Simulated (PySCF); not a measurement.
# C₂H₆N₂OSi: core binding energies at several levels of theory

How much do the core binding energies of C₂H₆N₂OSi (`C#C[Si](N)(N)O`) depend on the level of theory, and what does each level cost?

The runs use PySCF 2.14.0, with density-fitted response routines of our own; the level of theory stands in each step. All values are computed, except where a source is named. Atoms are numbered from 0 throughout.

## (1) Starting geometry

12 atoms, charge 0, multiplicity 1; geometry from: PBE0-D3(BJ)/def2-SVP.

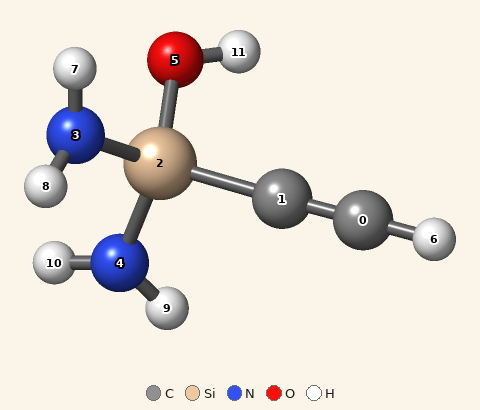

As it starts; carbon grey, silicon light orange, nitrogen blue, oxygen red, hydrogen white, atoms numbered.

## (2) Core-electron binding energies: SCAN, X2C

Job settings and geometry (Å):

```
{"job": {"kind": "xps"}, "charge": 0, "multiplicity": 1}
C      1.479093    -1.497140     1.665246
C      0.844972    -0.817299     0.878314
Si    -0.085791     0.217649    -0.343258
N     -0.285803     1.876281     0.000672
N     -1.640673    -0.495312    -0.386275
O      0.846826     0.221914    -1.723765
H      2.035531    -2.090755     2.368964
H      0.459945     2.533671    -0.188646
H     -0.909819     2.188218     0.732938
H     -1.760449    -1.480746    -0.186986
H     -2.356548    -0.139331    -1.008831
H      1.413923    -0.548272    -1.820458
```

Level: delta-SCF UKS SCAN, pcX-2 on the ionised atom, pcseg-1 elsewhere, spin-free X2C.

Started as:

```console
$ OMP_NUM_THREADS=1 python probes_run.py task.json out
```

This one command runs all jobs of the session in turn.

The log of the run:

```text
ground state, core basis on atom 0 (C), 149 functions
  cycle   1  E = -554.43177009  |g| = 9.48e-01
  cycle   2  E = -554.13645564  |g| = 1.49e+00
  cycle   3  E = -554.59959636  |g| = 2.82e-01
  cycle   4  E = -554.61750919  |g| = 1.10e-01
  cycle   5  E = -554.61972550  |g| = 5.75e-02
  cycle   6  E = -554.62054078  |g| = 1.17e-02
  cycle   7  E = -554.62057324  |g| = 4.02e-03
  cycle   8  E = -554.62057432  |g| = 6.57e-04
  cycle   9  E = -554.62057760  |g| = 1.86e-04
  E(ground) = -554.66841854 Eh
hole in C 1s of atom 0
  cycle   1  E = -543.37254116  |g| = 1.50e+00
  cycle   2  E = -538.93535959  |g| = 2.65e+00
  cycle   3  E = -543.30531686  |g| = 1.09e+00
  cycle   4  E = -543.72263602  |g| = 6.68e-01
  cycle   5  E = -543.88093671  |g| = 3.82e-01
  cycle   6  E = -543.94335215  |g| = 1.03e-01
  cycle   7  E = -543.95000711  |g| = 4.40e-02
  cycle   8  E = -543.95088558  |g| = 2.29e-02
  cycle   9  E = -543.95134111  |g| = 9.28e-03
  cycle  10  E = -543.95151904  |g| = 6.39e-03
  cycle  11  E = -543.95159948  |g| = 5.26e-03
  cycle  12  E = -543.95162969  |g| = 2.74e-03
  cycle  13  E = -543.95163491  |g| = 9.45e-04
  cycle  14  E = -543.95163591  |g| = 2.06e-04
  E(ion) = -543.99865397 Eh   <S^2> = 0.8525   hole on atom = 1.000   binding energy = 290.339 eV
ground state, core basis on atom 1 (C), 149 functions
  cycle   1  E = -554.62142247  |g| = 6.65e-02
  cycle   2  E = -554.61890239  |g| = 1.04e-01
  cycle   3  E = -554.62116165  |g| = 4.70e-02
  cycle   4  E = -554.62175641  |g| = 5.92e-03
  cycle   5  E = -554.62176431  |g| = 1.67e-03
  cycle   6  E = -554.62176410  |g| = 2.44e-04
  E(ground) = -554.66944850 Eh
hole in C 1s of atom 1
  cycle   1  E = -543.39044610  |g| = 1.51e+00
  cycle   2  E = -538.56637873  |g| = 2.73e+00
  cycle   3  E = -543.08131676  |g| = 1.20e+00
  cycle   4  E = -543.80380520  |g| = 5.79e-01
  cycle   5  E = -543.89835073  |g| = 3.57e-01
  cycle   6  E = -543.95565705  |g| = 9.42e-02
  cycle   7  E = -543.96167023  |g| = 2.05e-02
  cycle   8  E = -543.96213550  |g| = 1.83e-02
  cycle   9  E = -543.96248919  |g| = 9.82e-03
  cycle  10  E = -543.96275240  |g| = 5.69e-03
  cycle  11  E = -543.96283968  |g| = 4.82e-03
  cycle  12  E = -543.96286093  |g| = 2.45e-03
  cycle  13  E = -543.96286572  |g| = 6.55e-04
  cycle  14  E = -543.96286606  |g| = 2.52e-04
  E(ion) = -544.00948780 Eh   <S^2> = 0.8665   hole on atom = 1.000   binding energy = 290.072 eV
ground state, core basis on atom 2 (Si), 160 functions
  cycle   1  E = -554.73104736  |g| = 2.93e-01
  cycle   2  E = -554.72925976  |g| = 1.06e-01
  cycle   3  E = -554.71933319  |g| = 2.13e-01
  cycle   4  E = -554.73158884  |g| = 3.32e-02
  cycle   5  E = -554.73182979  |g| = 3.22e-03
  cycle   6  E = -554.73183188  |g| = 1.11e-03
  cycle   7  E = -554.73183192  |g| = 3.49e-04
  E(ground) = -554.73640995 Eh
hole in Si 1s of atom 2
  cycle   1  E = -485.77966141  |g| = 4.35e+00
  cycle   2  E = -485.53713326  |g| = 2.32e+00
  cycle   3  E = -485.67110734  |g| = 1.42e+00
  cycle   4  E = -486.53583790  |g| = 7.16e-01
  cycle   5  E = -486.78995195  |g| = 2.47e-01
  cycle   6  E = -486.81988159  |g| = 6.57e-02
  cycle   7  E = -486.82136280  |g| = 3.28e-02
  cycle   8  E = -486.82185028  |g| = 7.50e-03
  cycle   9  E = -486.82187237  |g| = 4.50e-03
  cycle  10  E = -486.82188004  |g| = 1.41e-03
  cycle  11  E = -486.82188124  |g| = 3.03e-04
  E(ion) = -486.83512705 Eh   <S^2> = 0.7519   hole on atom = 1.000   binding energy = 1847.688 eV
hole in Si 2p of atom 2
  cycle   1  E = -550.44555066  |g| = 1.25e+00
  cycle   2  E = -550.00878492  |g| = 1.37e+00
  cycle   3  E = -550.45685336  |g| = 7.47e-01
  cycle   4  E = -550.72264789  |g| = 2.73e-01
  cycle   5  E = -550.75913906  |g| = 7.97e-02
  cycle   6  E = -550.76189233  |g| = 2.71e-02
  cycle   7  E = -550.76220821  |g| = 8.74e-03
  cycle   8  E = -550.76223461  |g| = 3.98e-03
  cycle   9  E = -550.76224189  |g| = 1.43e-03
  cycle  10  E = -550.76224258  |g| = 5.93e-04
  cycle  11  E = -550.76224220  |g| = 1.30e-04
  E(ion) = -550.77829956 Eh   <S^2> = 0.7514   hole on atom = 1.003   binding energy = 107.706 eV
  2p3/2 = 107.482 eV   2p1/2 = 108.106 eV
ground state, core basis on atom 3 (N), 149 functions
  cycle   1  E = -554.63243611  |g| = 7.83e-02
  cycle   2  E = -554.63219828  |g| = 4.43e-02
  cycle   3  E = -554.63194341  |g| = 5.33e-02
  cycle   4  E = -554.63252973  |g| = 2.01e-02
  cycle   5  E = -554.63263121  |g| = 2.44e-03
  cycle   6  E = -554.63263334  |g| = 5.01e-04
  cycle   7  E = -554.63263517  |g| = 2.15e-04
  E(ground) = -554.67766554 Eh
hole in N 1s of atom 3
  cycle   1  E = -539.07057299  |g| = 1.86e+00
  cycle   2  E = -538.55612614  |g| = 1.98e+00
  cycle   3  E = -539.68904449  |g| = 4.30e-01
  cycle   4  E = -539.62416425  |g| = 4.97e-01
  cycle   5  E = -539.76187670  |g| = 9.14e-02
  cycle   6  E = -539.76575714  |g| = 3.65e-02
  cycle   7  E = -539.76632877  |g| = 8.64e-03
  cycle   8  E = -539.76636404  |g| = 3.47e-03
  cycle   9  E = -539.76637190  |g| = 8.18e-04
  cycle  10  E = -539.76637312  |g| = 4.96e-04
  E(ion) = -539.81075416 Eh   <S^2> = 0.7641   hole on atom = 1.000   binding energy = 404.549 eV
ground state, core basis on atom 5 (O), 149 functions
  cycle   1  E = -554.65045497  |g| = 9.89e-02
  cycle   2  E = -554.64972194  |g| = 7.67e-02
  cycle   3  E = -554.65008343  |g| = 6.04e-02
  cycle   4  E = -554.65069110  |g| = 1.72e-02
  cycle   5  E = -554.65076812  |g| = 2.95e-03
  cycle   6  E = -554.65076915  |g| = 5.84e-04
  cycle   7  E = -554.65077062  |g| = 1.12e-04
  E(ground) = -554.69398598 Eh
hole in O 1s of atom 5
  cycle   1  E = -534.05964446  |g| = 2.22e+00
  cycle   2  E = -532.63310073  |g| = 2.50e+00
  cycle   3  E = -534.63450465  |g| = 6.75e-01
  cycle   4  E = -534.67272184  |g| = 5.80e-01
  cycle   5  E = -534.81248113  |g| = 3.27e-01
  cycle   6  E = -534.87175488  |g| = 6.49e-02
  cycle   7  E = -534.87339662  |g| = 2.58e-02
  cycle   8  E = -534.87370943  |g| = 8.01e-03
  cycle   9  E = -534.87374224  |g| = 2.11e-03
  cycle  10  E = -534.87374430  |g| = 1.26e-03
  cycle  11  E = -534.87374380  |g| = 5.53e-04
  cycle  12  E = -534.87374533  |g| = 1.97e-04
  E(ion) = -534.91809009 Eh   <S^2> = 0.7616   hole on atom = 1.000   binding energy = 538.130 eV
```

Wall time 47 s (1 thread of Arm Neoverse V1, shared host); peak memory 0.53 GiB.

Binding energies by hole, beside the orbital energy of the ground state; the difference holds orbital relaxation and, for a density functional, its self-interaction error:

| hole | stands for | environment | ΔSCF (eV; 2p as the shell's mean) | −ε (eV) | ⟨S²⟩ |
| --- | --- | --- | --- | --- | --- |
| C1s on C0 | C0 | terminal alkyne carbon | 290.34 (doubtful) | 273.7 | 0.853 |
| C1s on C1 | C1 | alkyne carbon | 290.07 (doubtful) | 273.2 | 0.866 |
| Si1s on Si2 | Si2 | silicon bonded to C, 2 N, O | 1847.69 | 1794.1 | 0.752 |
| Si2p on Si2 | Si2 | silicon bonded to C, 2 N, O | 107.69 | 96.7 | 0.751 |
| N1s on N3 | N3, N4 | nitrogen bonded to Si, 2 H | 404.55 | 385.3 | 0.764 |
| O1s on O5 | O5 | oxygen bonded to Si, H | 538.13 | 516.3 | 0.762 |

Each hole run stands for the others of its class of like atoms.

Doubtful: the ion did not converge, its hole moved, or its ⟨S²⟩ is well above 0.75.

With the spin-orbit splitting: Si2 2p3/2 107.48, 2p1/2 108.11 eV. The table gives each 2p level as the mean over the whole 2p shell (two parts 2p3/2, one part 2p1/2), which differs a little from the single hole in the log.

## (3) Core-electron binding energies: B3LYP, X2C

The job, as its differences from that of step 2:

```diff
@@ -1,2 +1,2 @@
-{"job": {"kind": "xps"}, "charge": 0, "multiplicity": 1}
+{"job": {"kind": "xps", "xc": "B3LYP"}, "charge": 0, "multiplicity": 1}
 C      1.479093    -1.497140     1.665246
```

With the program's defaults for keys left out, this is: delta-SCF UKS B3LYP, pcX-2 on the ionised atom, pcseg-1 elsewhere, spin-free X2C.

The log of the run:

```text
ground state, core basis on atom 0 (C), 149 functions
  cycle   1  E = -554.60923626  |g| = 9.00e-01
  cycle   2  E = -554.41180858  |g| = 1.34e+00
  cycle   3  E = -554.76795324  |g| = 1.64e-01
  cycle   4  E = -554.77331384  |g| = 6.31e-02
  cycle   5  E = -554.77386828  |g| = 3.90e-02
  cycle   6  E = -554.77424700  |g| = 7.31e-03
  cycle   7  E = -554.77425720  |g| = 1.97e-03
  cycle   8  E = -554.77425819  |g| = 2.69e-04
  E(ground) = -554.77472981 Eh
hole in C 1s of atom 0
  cycle   1  E = -543.52892720  |g| = 1.51e+00
  cycle   2  E = -539.51629691  |g| = 2.68e+00
  cycle   3  E = -543.59314740  |g| = 9.85e-01
  cycle   4  E = -543.94480656  |g| = 5.61e-01
  cycle   5  E = -544.05802061  |g| = 2.93e-01
  cycle   6  E = -544.09410255  |g| = 6.59e-02
  cycle   7  E = -544.09634001  |g| = 2.72e-02
  cycle   8  E = -544.09668255  |g| = 1.24e-02
  cycle   9  E = -544.09677973  |g| = 4.37e-03
  cycle  10  E = -544.09680614  |g| = 2.24e-03
  cycle  11  E = -544.09682174  |g| = 1.18e-03
  cycle  12  E = -544.09682493  |g| = 9.61e-04
  cycle  13  E = -544.09682538  |g| = 1.50e-04
  E(ion) = -544.09721739 Eh   <S^2> = 0.7856   hole on atom = 1.000   binding energy = 290.550 eV
ground state, core basis on atom 1 (C), 149 functions
  cycle   1  E = -554.77507272  |g| = 4.54e-02
  cycle   2  E = -554.77459546  |g| = 4.83e-02
  cycle   3  E = -554.77491010  |g| = 3.28e-02
  cycle   4  E = -554.77518097  |g| = 4.09e-03
  cycle   5  E = -554.77518558  |g| = 6.91e-04
  cycle   6  E = -554.77518451  |g| = 9.06e-05
  E(ground) = -554.77555816 Eh
hole in C 1s of atom 1
  cycle   1  E = -543.54800510  |g| = 1.51e+00
  cycle   2  E = -541.75128022  |g| = 2.31e+00
  cycle   3  E = -543.91497509  |g| = 6.10e-01
  cycle   4  E = -543.99958549  |g| = 4.96e-01
  cycle   5  E = -544.09588320  |g| = 1.65e-01
  cycle   6  E = -544.10740507  |g| = 5.07e-02
  cycle   7  E = -544.10884749  |g| = 8.36e-03
  cycle   8  E = -544.10898008  |g| = 6.03e-03
  cycle   9  E = -544.10904720  |g| = 4.41e-03
  cycle  10  E = -544.10909754  |g| = 2.13e-03
  cycle  11  E = -544.10910634  |g| = 6.95e-04
  cycle  12  E = -544.10910602  |g| = 3.12e-04
  E(ion) = -544.10945406 Eh   <S^2> = 0.7873   hole on atom = 1.000   binding energy = 290.239 eV
ground state, core basis on atom 2 (Si), 160 functions
  cycle   1  E = -554.85653321  |g| = 1.72e-01
  cycle   2  E = -554.85674427  |g| = 5.34e-02
  cycle   3  E = -554.85697525  |g| = 2.68e-02
  cycle   4  E = -554.85708158  |g| = 1.11e-02
  cycle   5  E = -554.85711386  |g| = 2.60e-03
  cycle   6  E = -554.85711499  |g| = 3.40e-04
  E(ground) = -554.85724698 Eh
hole in Si 1s of atom 2
  cycle   1  E = -485.94380887  |g| = 4.39e+00
  cycle   2  E = -486.00200630  |g| = 2.15e+00
  cycle   3  E = -486.30244766  |g| = 1.16e+00
  cycle   4  E = -486.81555855  |g| = 5.98e-01
  cycle   5  E = -486.98665782  |g| = 1.84e-01
  cycle   6  E = -487.00246894  |g| = 4.40e-02
  cycle   7  E = -487.00317131  |g| = 1.50e-02
  cycle   8  E = -487.00327406  |g| = 3.31e-03
  cycle   9  E = -487.00327964  |g| = 1.10e-03
  cycle  10  E = -487.00327978  |g| = 4.37e-04
  E(ion) = -487.00339321 Eh   <S^2> = 0.7514   hole on atom = 1.000   binding energy = 1846.397 eV
hole in Si 2p of atom 2
  cycle   1  E = -550.57883725  |g| = 1.24e+00
  cycle   2  E = -550.35140932  |g| = 1.21e+00
  cycle   3  E = -550.72836437  |g| = 5.76e-01
  cycle   4  E = -550.87863095  |g| = 1.96e-01
  cycle   5  E = -550.89661858  |g| = 5.60e-02
  cycle   6  E = -550.89792629  |g| = 1.89e-02
  cycle   7  E = -550.89807743  |g| = 3.14e-03
  cycle   8  E = -550.89808272  |g| = 8.84e-04
  cycle   9  E = -550.89808242  |g| = 4.54e-04
  E(ion) = -550.89820717 Eh   <S^2> = 0.7516   hole on atom = 1.002   binding energy = 107.731 eV
  2p3/2 = 107.500 eV   2p1/2 = 108.120 eV
ground state, core basis on atom 3 (N), 149 functions
  cycle   1  E = -554.78490109  |g| = 5.58e-02
  cycle   2  E = -554.78480890  |g| = 3.05e-02
  cycle   3  E = -554.78476858  |g| = 3.25e-02
  cycle   4  E = -554.78498989  |g| = 9.02e-03
  cycle   5  E = -554.78500862  |g| = 1.40e-03
  cycle   6  E = -554.78500824  |g| = 2.03e-04
  E(ground) = -554.78552906 Eh
hole in N 1s of atom 3
  cycle   1  E = -539.23274649  |g| = 1.87e+00
  cycle   2  E = -538.85344618  |g| = 1.92e+00
  cycle   3  E = -539.88324225  |g| = 3.13e-01
  cycle   4  E = -539.87637311  |g| = 2.91e-01
  cycle   5  E = -539.91930945  |g| = 5.03e-02
  cycle   6  E = -539.92041878  |g| = 1.90e-02
  cycle   7  E = -539.92056743  |g| = 3.64e-03
  cycle   8  E = -539.92057470  |g| = 1.43e-03
  cycle   9  E = -539.92057538  |g| = 4.07e-04
  E(ion) = -539.92088478 Eh   <S^2> = 0.7580   hole on atom = 1.000   binding energy = 404.488 eV
ground state, core basis on atom 5 (O), 149 functions
  cycle   1  E = -554.80266594  |g| = 6.82e-02
  cycle   2  E = -554.80248096  |g| = 4.32e-02
  cycle   3  E = -554.80256056  |g| = 3.69e-02
  cycle   4  E = -554.80279634  |g| = 7.45e-03
  cycle   5  E = -554.80281045  |g| = 1.90e-03
  cycle   6  E = -554.80280949  |g| = 2.14e-04
  E(ground) = -554.80261837 Eh
hole in O 1s of atom 5
  cycle   1  E = -534.22657186  |g| = 2.23e+00
  cycle   2  E = -533.80496142  |g| = 2.17e+00
  cycle   3  E = -534.96226853  |g| = 4.16e-01
  cycle   4  E = -534.95352244  |g| = 3.87e-01
  cycle   5  E = -535.02893599  |g| = 1.02e-01
  cycle   6  E = -535.03393347  |g| = 2.88e-02
  cycle   7  E = -535.03426871  |g| = 8.72e-03
  cycle   8  E = -535.03430785  |g| = 1.61e-03
  cycle   9  E = -535.03430865  |g| = 5.96e-04
  cycle  10  E = -535.03430969  |g| = 3.78e-04
  E(ion) = -535.03382662 Eh   <S^2> = 0.7567   hole on atom = 1.000   binding energy = 537.936 eV
```

Wall time 53 s (1 thread of Arm Neoverse V1, shared host); peak memory 0.61 GiB.

Binding energies by hole, beside the orbital energy of the ground state; the difference holds orbital relaxation and, for a density functional, its self-interaction error:

| hole | stands for | environment | ΔSCF (eV; 2p as the shell's mean) | −ε (eV) | ⟨S²⟩ |
| --- | --- | --- | --- | --- | --- |
| C1s on C0 | C0 | terminal alkyne carbon | 290.55 | 277.1 | 0.786 |
| C1s on C1 | C1 | alkyne carbon | 290.24 | 276.6 | 0.787 |
| Si1s on Si2 | Si2 | silicon bonded to C, 2 N, O | 1846.40 | 1803.6 | 0.751 |
| Si2p on Si2 | Si2 | silicon bonded to C, 2 N, O | 107.71 | 99.3 | 0.752 |
| N1s on N3 | N3, N4 | nitrogen bonded to Si, 2 H | 404.49 | 389.1 | 0.758 |
| O1s on O5 | O5 | oxygen bonded to Si, H | 537.94 | 520.5 | 0.757 |

Each hole run stands for the others of its class of like atoms.

With the spin-orbit splitting: Si2 2p3/2 107.50, 2p1/2 108.12 eV. The table gives each 2p level as the mean over the whole 2p shell (two parts 2p3/2, one part 2p1/2), which differs a little from the single hole in the log.

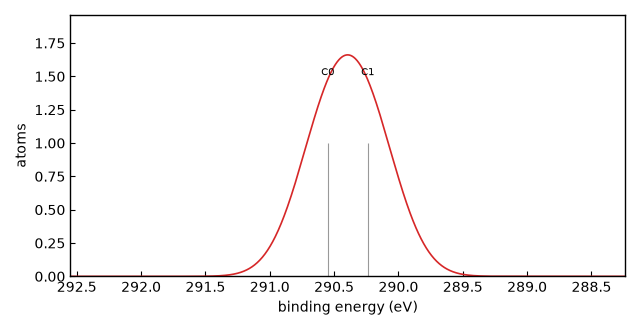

The C1s photoelectron lines, weighted by the number of atoms. Lines are broadened to a width of 0.60 eV (Gaussian).

(Part 1 of 4 ends here.)
